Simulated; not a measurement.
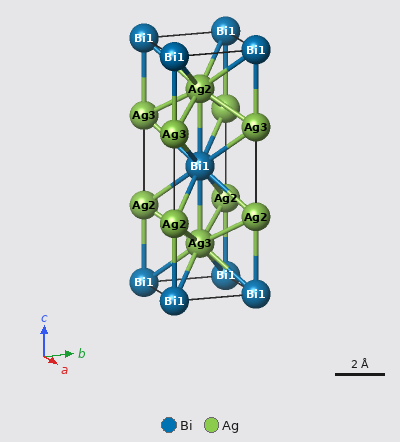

**Figure 1.** The starting structure (ball-and-stick view of the cell 2 times as large as that of the calculation, set on its symmetry axes, seen slightly off an axis; atoms are numbered from 1 in the order of the input). An atom can appear more than once, as a periodic image. Near neighbours in the periodic cell (some may lie outside the picture): Bi has 10 Ag at 3.18 to 3.29 Å; Ag has 4 Ag at 2.90 Å and 5 Bi at 3.18 to 3.29 Å.

Run report: Ag₂Bi, geometry relaxation (part 1 of 2)

The run: geometry relaxation of Ag₂Bi (I4/mmm, 3 atoms in the cell). Method and program: DFT PBE, scalar-relativistic, plane waves, PAW, no spin polarisation.

The structure was built on a prototype by a generator; it need not be a known phase. It belongs to a series of runs on one base structure; here: Gd -> Bi on all its sites, cell and atoms relaxed. Figures and captions count atoms from 1; the log counts them from 0 in places.

Input
```yaml
crystal:
  lattice:
    - [-1.8013823515, 1.8013823515, 5.1932069209]
    - [1.8013823515, -1.8013823515, 5.1932069209]
    - [1.8013823515, 1.8013823515, -5.1932069209]
  atoms:
    - { symbol: Bi, position: [0.0, 0.0, 0.0] }
    - { symbol: Ag, position: [0.3165562388, 0.3165562388, 0.0] }
    - { symbol: Ag, position: [0.6834437612, 0.6834437612, 0.0] }
basis:
  ecutwfc: 420
kpoints:
  mp_grid: { grid: [12, 12, 12] }
hamiltonian:
  xc: pbe
scf:
  occupations: { method: gaussian, width: 0.05 }
output:
  forces: true
  stress: true
  eigenvalues: true
relax:
  adjacent_minimum: "off"
  f_tol: 0.01
  max_steps: 50
  cell: { stress_tol: 0.1 }
```

Command:
```bash
dft run input.yaml --threads 8 --pin off --max-ram 14336MiB --backend cpu --events-out ev --progress --plain --runs-dir out
```

What the program printed
```
basis.fft_grid_basis auto: the FFT boxes are laid along the combinations [[1, 0, 1], [0, 1, 1], [0, 0, 1]] of the cell's own vectors, 3.603, 3.603 and 5.784 Å long. The dense box has 25×25×40 points. Along the cell's own vectors, as sized, it would have 40×40×40, 2.56 times as many. Of the 16 symmetry operations that the crystal satisfies within crystal.symmetry.tolerance (time reversal apart; of a slab, those that keep its plane) the dense box along the cell's own vectors carries 16, and the one as laid loses 12 of those. basis.fft_grid_basis: typed keeps the cell's own vectors: state it where this run's energies or levels are differenced outside the engine with another run's, or held beside a run that keeps those vectors.
Engine: dft, aarch64-unknown-linux-gnu
Pseudopotentials: kind: paw
Pseudopotential: Bi, paw, valence charge 15, recommended cutoff 420 eV (normal), Bi.paw
Pseudopotential: Ag, paw, valence charge 19, recommended cutoff 420 eV (normal), Ag.paw
Functional definition: PBE
  parameter kappa = 0.804
  parameter beta = 0.06672455060314922
  exchange = pbe_x(kappa = kappa, mu = beta*pi^2/3)
  correlation = pbe_c(beta = beta)
Crystal: 3 atoms, lattice volume = 67.407 Å³
Basis set: ecut = 420 eV, 1317 PW (Γ), FFT grids on a1+a3, a2+a3, a3, exchange–correlation on 50×50×80 points (8 copies of the dense FFT grid, shifted against one another)
Bands: 32, of which v1, the nominal top of the filled ones, is band 27 counted from 1 (26 counted from 0)
Symmetry: 16 space group operations
Space group: I4/mmm (ITA 139), of the structure as read, at distance tolerance 4.1e-5 Å
k-points: 163 of 1728
Non-local potential: Bi, projectors of the file, l = 0: 2, l = 1: 2, l = 2: 2, l = 3: 2
Non-local potential: Ag, projectors of the file, l = 0: 3, l = 1: 2, l = 2: 2, l = 3: 1
PAW form: soft (Blöchl's): semilocal exchange-correlation on the pseudo side does not see the compensation charge
PAW one-centre angular grid: Bi, 590 points (default); XC on 64 Gauss nodes
PAW one-centre angular grid: Ag, 590 points (default); XC on 64 Gauss nodes
Initial density: superposition of atomic densities (neutral atoms: chi_scale 0, normalization atom), corrected by the library's trained network
Initial wavefunctions: pseudopotential atomic-orbital guess
Functional: x = pbe(κ = 0.804, μ = 0.2195149727645171), c = pbe(β = 0.06672455060314922)
SCF iter   1: F=—  HF=-27577.394358 eV  |F-HF|=—  |Δ(HF+E_count)|=         —  Δρ=1.27e-3  dr2=2.26e-3  ethr=1.77e-3  ⟨swp⟩=6.5  Hψ=19391  notcnv=0
preconditioner: auto → Kerker (q_TF=auto, 2.621 Å⁻¹)  [metal: Δε(μ)=0.020 eV  Ē_g=14.008 eV  σ=0.050 eV  W_gap=0.21  n_scr=24 (ndim 8)  ℏωp=27.5 eV  f_vac=0.000  D(μ)=1.24/eV (n_scr^D=2)]
SCF iter   2: F=—  HF=-27577.395622 eV  |F-HF|=—  |Δ(HF+E_count)|=   1.26e-3  Δρ=8.00e-4  dr2=1.16e-3  ethr=4.27e-6  ⟨swp⟩=3.1  Hψ=11480  notcnv=0
SCF iter   3: F=—  HF=-27577.395443 eV  |F-HF|=—  |Δ(HF+E_count)|=   1.79e-4  Δρ=2.00e-4  dr2=4.67e-5  ethr=2.18e-6  ⟨swp⟩=2.0  Hψ=7065  notcnv=0
SCF iter   4: F=—  HF=-27577.395438 eV  |F-HF|=—  |Δ(HF+E_count)|=   5.39e-6  Δρ=1.02e-4  dr2=7.71e-6  ethr=8.81e-8  ⟨swp⟩=2.1  Hψ=7389  notcnv=0
SCF iter   5: F=—  HF=-27577.395438 eV  |F-HF|=—  |Δ(HF+E_count)|=   7.32e-7  Δρ=4.46e-5  dr2=1.34e-6  ethr=1.45e-8  ⟨swp⟩=2.1  Hψ=7283  notcnv=0
SCF iter   6: F=-27577.395438 eV  HF=-27577.395438 eV  |F-HF|=3.19e-8  |Δ(HF+E_count)|=   1.38e-8  Δρ=1.14e-5  dr2=9.86e-8  ethr=1.89e-10  ⟨swp⟩=7.9  Hψ=26497  notcnv=0
SCF 1 converged in 6 iterations: F = -27577.395438 eV  dr2 = 9.86e-8
  greatest PAW one-centre occupation: 1.000 electrons in one spin orbital (limit 2), on the Ag atom at site 2 (counted from 0), in its partial waves of l = 0
relax step   1: F+E_penalty+E_count = -27577.39543843 eV  Δ(F+E_penalty+E_count) = +0.000e0 eV  max|allowed force component| = 4.931e-2 eV/Å  Δτ_max = 0.0000 Å  P = -0.153 GPa  Ω = 67.407 Å³  (6 SCF iters, dr2 threshold 1.00e-7 eV, accepted)
Crystal: 3 atoms, lattice volume = 67.263 Å³
Initial density: handed on by an earlier stage of this run
Initial wavefunctions: those handed on with the density
iter 1 solved again at ethr=1.93e-7 eV; its pass at ethr=3.10e-3 eV (dr2=1.02e-4 eV) is discarded
SCF iter   1: F=—  HF=-27577.397254 eV  |F-HF|=—  |Δ(HF+E_count)|=         —  Δρ=4.19e-4  dr2=1.05e-4  ethr=1.93e-7  ⟨swp⟩=2.5  Hψ=28796  notcnv=0
preconditioner: auto → Kerker (q_TF=auto, 2.622 Å⁻¹)  [metal: Δε(μ)=0.008 eV  Ē_g=14.020 eV  σ=0.050 eV  W_gap=0.09  n_scr=24 (ndim 8)  ℏωp=27.5 eV  f_vac=0.000  D(μ)=1.49/eV (n_scr^D=10)]
SCF iter   2: F=—  HF=-27577.397250 eV  |F-HF|=—  |Δ(HF+E_count)|=   4.22e-6  Δρ=2.55e-4  dr2=5.17e-5  ethr=1.93e-7  ⟨swp⟩=1.0  Hψ=5216  notcnv=0
SCF iter   3: F=—  HF=-27577.397246 eV  |F-HF|=—  |Δ(HF+E_count)|=   4.09e-6  Δρ=7.41e-5  dr2=9.21e-6  ethr=9.76e-8  ⟨swp⟩=1.4  Hψ=5456  notcnv=0
SCF iter   4: F=—  HF=-27577.397245 eV  |F-HF|=—  |Δ(HF+E_count)|=   1.35e-6  Δρ=2.86e-5  dr2=1.57e-6  ethr=1.74e-8  ⟨swp⟩=2.2  Hψ=7586  notcnv=0
SCF iter   5: F=-27577.397244 eV  HF=-27577.397244 eV  |F-HF|=1.52e-8  |Δ(HF+E_count)|=   3.02e-7  Δρ=9.48e-6  dr2=4.74e-8  ethr=4.98e-10  ⟨swp⟩=4.0  Hψ=20319  notcnv=0
SCF 2 converged in 5 iterations: F = -27577.397244 eV  dr2 = 4.74e-8
relax step   2: F+E_penalty+E_count = -27577.39724445 eV  Δ(F+E_penalty+E_count) = -1.806e-3 eV  max|allowed force component| = 9.707e-3 eV/Å  Δτ_max = 0.0108 Å  P = +0.059 GPa  Ω = 67.263 Å³  energy of the carried Pulay correction = +4.672e-5 eV  (5 SCF iters, dr2 threshold 2.64e-7 eV, accepted)
Crystal: 3 atoms, lattice volume = 67.567 Å³
Basis set: ecut = 420 eV, 1297 PW (Γ), FFT grids on a1+a3, a2+a3, a3, exchange–correlation on 50×50×80 points (8 copies of the dense FFT grid, shifted against one another)
iter 1 solved again at ethr=2.06e-6 eV; its pass at ethr=3.10e-3 eV (dr2=1.09e-3 eV) is discarded
SCF iter   1: F=—  HF=-27577.399797 eV  |F-HF|=—  |Δ(HF+E_count)|=         —  Δρ=9.13e-4  dr2=1.09e-3  ethr=2.06e-6  ⟨swp⟩=1.7  Hψ=28517  notcnv=0
preconditioner: auto → Kerker (q_TF=auto, 2.620 Å⁻¹)  [metal: Δε(μ)=0.022 eV  Ē_g=14.002 eV  σ=0.050 eV  W_gap=0.25  n_scr=24 (ndim 8)  ℏωp=27.5 eV  f_vac=0.000  D(μ)=1.36/eV (n_scr^D=10)]
SCF iter   2: F=—  HF=-27577.399670 eV  |F-HF|=—  |Δ(HF+E_count)|=   1.27e-4  Δρ=5.63e-4  dr2=4.78e-4  ethr=2.06e-6  ⟨swp⟩=1.0  Hψ=5216  notcnv=0
SCF iter   3: F=—  HF=-27577.399589 eV  |F-HF|=—  |Δ(HF+E_count)|=   8.05e-5  Δρ=1.92e-4  dr2=7.52e-5  ethr=9.01e-7  ⟨swp⟩=1.6  Hψ=5367  notcnv=0
SCF iter   4: F=—  HF=-27577.399574 eV  |F-HF|=—  |Δ(HF+E_count)|=   1.53e-5  Δρ=7.22e-5  dr2=5.79e-6  ethr=1.42e-7  ⟨swp⟩=2.2  Hψ=6656  notcnv=0
SCF iter   5: F=—  HF=-27577.399573 eV  |F-HF|=—  |Δ(HF+E_count)|=   1.14e-6  Δρ=2.39e-5  dr2=4.46e-7  ethr=1.09e-8  ⟨swp⟩=2.0  Hψ=7235  notcnv=0
SCF iter   6: F=-27577.399573 eV  HF=-27577.399573 eV  |F-HF|=1.15e-8  |Δ(HF+E_count)|=   7.37e-8  Δρ=5.85e-6  dr2=3.07e-8  ethr=5.66e-10  ⟨swp⟩=5.3  Hψ=20383  notcnv=0
SCF 3 converged in 6 iterations: F = -27577.399573 eV  dr2 = 3.07e-8
relax step   3: F+E_penalty+E_count = -27577.39957286 eV  Δ(F+E_penalty+E_count) = -2.328e-3 eV  max|allowed force component| = 4.358e-2 eV/Å  Δτ_max = 0.0171 Å  P = -0.116 GPa  Ω = 67.567 Å³  energy of the carried Pulay correction = -5.155e-5 eV  (6 SCF iters, dr2 threshold 3.00e-7 eV, accepted)
Crystal: 3 atoms, lattice volume = 67.095 Å³
Basis set: ecut = 420 eV, 1291 PW (Γ), FFT grids on a1+a3, a2+a3, a3, exchange–correlation on 50×50×80 points (8 copies of the dense FFT grid, shifted against one another)
iter 1 solved again at ethr=1.71e-6 eV; its pass at ethr=3.10e-3 eV (dr2=9.06e-4 eV) is discarded
SCF iter   1: F=—  HF=-27577.400881 eV  |F-HF|=—  |Δ(HF+E_count)|=         —  Δρ=1.21e-3  dr2=8.07e-4  ethr=1.71e-6  ⟨swp⟩=2.6  Hψ=29778  notcnv=0
preconditioner: auto → Kerker (q_TF=auto, 2.623 Å⁻¹)  [metal: Δε(μ)=0.018 eV  Ē_g=14.041 eV  σ=0.050 eV  W_gap=0.20  n_scr=24 (ndim 8)  ℏωp=27.6 eV  f_vac=0.000  D(μ)=0.76/eV (n_scr^D=2)]
SCF iter   2: F=—  HF=-27577.400865 eV  |F-HF|=—  |Δ(HF+E_count)|=   1.55e-5  Δρ=7.68e-4  dr2=3.84e-4  ethr=1.52e-6  ⟨swp⟩=1.0  Hψ=5216  notcnv=0
SCF iter   3: F=—  HF=-27577.400876 eV  |F-HF|=—  |Δ(HF+E_count)|=   1.07e-5  Δρ=2.53e-4  dr2=5.54e-5  ethr=7.25e-7  ⟨swp⟩=1.1  Hψ=5228  notcnv=0
SCF iter   4: F=—  HF=-27577.400871 eV  |F-HF|=—  |Δ(HF+E_count)|=   4.94e-6  Δρ=7.86e-5  dr2=1.12e-5  ethr=1.05e-7  ⟨swp⟩=2.0  Hψ=7000  notcnv=0
SCF iter   5: F=—  HF=-27577.400869 eV  |F-HF|=—  |Δ(HF+E_count)|=   2.27e-6  Δρ=1.95e-5  dr2=4.87e-7  ethr=2.11e-8  ⟨swp⟩=2.2  Hψ=6730  notcnv=0
SCF iter   6: F=-27577.400869 eV  HF=-27577.400869 eV  |F-HF|=2.09e-8  |Δ(HF+E_count)|=   1.10e-7  Δρ=7.02e-6  dr2=5.02e-8  ethr=3.37e-10  ⟨swp⟩=5.9  Hψ=21651  notcnv=0
SCF 4 converged in 6 iterations: F = -27577.400869 eV  dr2 = 5.02e-8
relax step   4: F+E_penalty+E_count = -27577.40086868 eV  Δ(F+E_penalty+E_count) = -1.296e-3 eV  max|allowed force component| = 1.473e-1 eV/Å  Δτ_max = 0.0120 Å  P = +0.636 GPa  Ω = 67.095 Å³  energy of the carried Pulay correction = +1.014e-4 eV  (6 SCF iters, dr2 threshold 1.79e-7 eV, accepted)
Crystal: 3 atoms, lattice volume = 67.380 Å³
Basis set: ecut = 420 eV, 1299 PW (Γ), FFT grids on a1+a3, a2+a3, a3, exchange–correlation on 50×50×80 points (8 copies of the dense FFT grid, shifted against one another)
iter 1 solved again at ethr=3.79e-7 eV; its pass at ethr=3.10e-3 eV (dr2=2.01e-4 eV) is discarded
SCF iter   1: F=—  HF=-27577.404465 eV  |F-HF|=—  |Δ(HF+E_count)|=         —  Δρ=6.89e-4  dr2=2.11e-4  ethr=3.79e-7  ⟨swp⟩=2.0  Hψ=29272  notcnv=0
preconditioner: auto → Kerker (q_TF=auto, 2.621 Å⁻¹)  [metal: Δε(μ)=0.008 eV  Ē_g=14.021 eV  σ=0.050 eV  W_gap=0.09  n_scr=24 (ndim 8)  ℏωp=27.5 eV  f_vac=0.000  D(μ)=0.89/eV (n_scr^D=2)]
SCF iter   2: F=—  HF=-27577.404451 eV  |F-HF|=—  |Δ(HF+E_count)|=   1.41e-5  Δρ=4.01e-4  dr2=7.48e-5  ethr=3.79e-7  ⟨swp⟩=2.0  Hψ=7055  notcnv=0
SCF iter   3: F=—  HF=-27577.404456 eV  |F-HF|=—  |Δ(HF+E_count)|=   5.82e-6  Δρ=1.20e-4  dr2=1.49e-5  ethr=1.41e-7  ⟨swp⟩=2.4  Hψ=7348  notcnv=0
SCF iter   4: F=—  HF=-27577.404456 eV  |F-HF|=—  |Δ(HF+E_count)|=   2.10e-7  Δρ=3.94e-5  dr2=3.76e-6  ethr=2.81e-8  ⟨swp⟩=2.7  Hψ=7816  notcnv=0
SCF iter   5: F=-27577.404455 eV  HF=-27577.404456 eV  |F-HF|=1.11e-7  |Δ(HF+E_count)|=   6.14e-7  Δρ=1.25e-5  dr2=1.81e-7  ethr=5.66e-10  ⟨swp⟩=3.9  Hψ=20005  notcnv=0
SCF 5 converged in 5 iterations: F = -27577.404455 eV  dr2 = 1.81e-7
relax step   5: F+E_penalty+E_count = -27577.40445542 eV  Δ(F+E_penalty+E_count) = -3.587e-3 eV  max|allowed force component| = 4.633e-2 eV/Å  Δτ_max = 0.0172 Å  P = +0.135 GPa  Ω = 67.380 Å³  energy of the carried Pulay correction = +8.829e-6 eV  (5 SCF iters, dr2 threshold 3.00e-7 eV, accepted)
Crystal: 3 atoms, lattice volume = 67.599 Å³
Basis set: ecut = 420 eV, 1307 PW (Γ), FFT grids on a1+a3, a2+a3, a3, exchange–correlation on 50×50×80 points (8 copies of the dense FFT grid, shifted against one another)
iter 1 solved again at ethr=3.81e-7 eV; its pass at ethr=3.10e-3 eV (dr2=2.02e-4 eV) is discarded
SCF iter   1: F=—  HF=-27577.406100 eV  |F-HF|=—  |Δ(HF+E_count)|=         —  Δρ=6.64e-4  dr2=2.28e-4  ethr=3.81e-7  ⟨swp⟩=2.1  Hψ=28983  notcnv=0
preconditioner: auto → Kerker (q_TF=auto, 2.620 Å⁻¹)  [metal: Δε(μ)=0.036 eV  Ē_g=14.006 eV  σ=0.050 eV  W_gap=0.38  n_scr=24 (ndim 8)  ℏωp=27.5 eV  f_vac=0.000  D(μ)=0.69/eV (n_scr^D=2)]
SCF iter   2: F=—  HF=-27577.406067 eV  |F-HF|=—  |Δ(HF+E_count)|=   3.31e-5  Δρ=3.77e-4  dr2=6.82e-5  ethr=3.81e-7  ⟨swp⟩=2.3  Hψ=7130  notcnv=0
SCF iter   3: F=—  HF=-27577.406063 eV  |F-HF|=—  |Δ(HF+E_count)|=   4.61e-6  Δρ=1.08e-4  dr2=7.61e-6  ethr=1.29e-7  ⟨swp⟩=2.3  Hψ=7508  notcnv=0
SCF iter   4: F=—  HF=-27577.406063 eV  |F-HF|=—  |Δ(HF+E_count)|=   2.49e-8  Δρ=3.01e-5  dr2=1.26e-6  ethr=1.44e-8  ⟨swp⟩=2.0  Hψ=7114  notcnv=0
SCF iter   5: F=-27577.406062 eV  HF=-27577.406063 eV  |F-HF|=5.46e-8  |Δ(HF+E_count)|=   8.16e-8  Δρ=7.94e-6  dr2=8.87e-8  ethr=5.66e-10  ⟨swp⟩=5.9  Hψ=20802  notcnv=0
SCF 6 converged in 5 iterations: F = -27577.406062 eV  dr2 = 8.87e-8
relax step   6: F+E_penalty+E_count = -27577.40606248 eV  Δ(F+E_penalty+E_count) = -1.607e-3 eV  max|allowed force component| = 7.036e-3 eV/Å  Δτ_max = 0.0114 Å  P = -0.118 GPa  Ω = 67.599 Å³  energy of the carried Pulay correction = -6.202e-5 eV  (5 SCF iters, dr2 threshold 3.00e-7 eV, accepted)
Crystal: 3 atoms, lattice volume = 67.483 Å³
Basis set: ecut = 420 eV, 1323 PW (Γ), FFT grids on a1+a3, a2+a3, a3, exchange–correlation on 50×50×80 points (8 copies of the dense FFT grid, shifted against one another)
iter 1 solved again at ethr=1.10e-7 eV; its pass at ethr=3.10e-3 eV (dr2=5.82e-5 eV) is discarded
SCF iter   1: F=—  HF=-27577.406254 eV  |F-HF|=—  |Δ(HF+E_count)|=         —  Δρ=1.66e-4  dr2=2.16e-5  ethr=1.10e-7  ⟨swp⟩=3.0  Hψ=26780  notcnv=0
preconditioner: auto → Kerker (q_TF=auto, 2.621 Å⁻¹)  [metal: Δε(μ)=0.042 eV  Ē_g=14.014 eV  σ=0.050 eV  W_gap=0.43  n_scr=24 (ndim 8)  ℏωp=27.5 eV  f_vac=0.000  D(μ)=0.63/eV (n_scr^D=2)]
SCF iter   2: F=—  HF=-27577.406240 eV  |F-HF|=—  |Δ(HF+E_count)|=   1.41e-5  Δρ=8.67e-5  dr2=5.43e-6  ethr=4.07e-8  ⟨swp⟩=2.5  Hψ=6939  notcnv=0
SCF iter   3: F=—  HF=-27577.406239 eV  |F-HF|=—  |Δ(HF+E_count)|=   1.00e-6  Δρ=2.97e-5  dr2=8.73e-7  ethr=1.03e-8  ⟨swp⟩=2.3  Hψ=7154  notcnv=0
SCF iter   4: F=—  HF=-27577.406239 eV  |F-HF|=—  |Δ(HF+E_count)|=   8.85e-8  Δρ=7.92e-6  dr2=7.13e-8  ethr=1.65e-9  ⟨swp⟩=2.1  Hψ=6870  notcnv=0
SCF iter   5: F=-27577.406239 eV  HF=-27577.406239 eV  |F-HF|=4.43e-9  |Δ(HF+E_count)|=   8.09e-9  Δρ=2.39e-6  dr2=6.46e-9  ethr=9.81e-11  ⟨swp⟩=4.8  Hψ=17506  notcnv=0
SCF 7 converged in 5 iterations: F = -27577.406239 eV  dr2 = 6.46e-9
relax step   7: F+E_penalty+E_count = -27577.40623923 eV  Δ(F+E_penalty+E_count) = -1.768e-4 eV  max|allowed force component| = 2.830e-4 eV/Å  Δτ_max = 0.0027 Å  P = -0.008 GPa  Ω = 67.483 Å³  energy of the carried Pulay correction = -2.449e-5 eV  (5 SCF iters, dr2 threshold 5.20e-8 eV, accepted)
Crystal: 3 atoms, lattice volume = 67.447 Å³
iter 1 solved again at ethr=3.47e-8 eV; its pass at ethr=3.10e-3 eV (dr2=1.84e-5 eV) is discarded
```

Run time: the PBE cell relaxation behind this (3 atoms in its input) took 17 s (wall time) on 8 threads of Arm Neoverse V2, with a peak memory of 0.63 GiB. The host was shared, and the program was a development build.
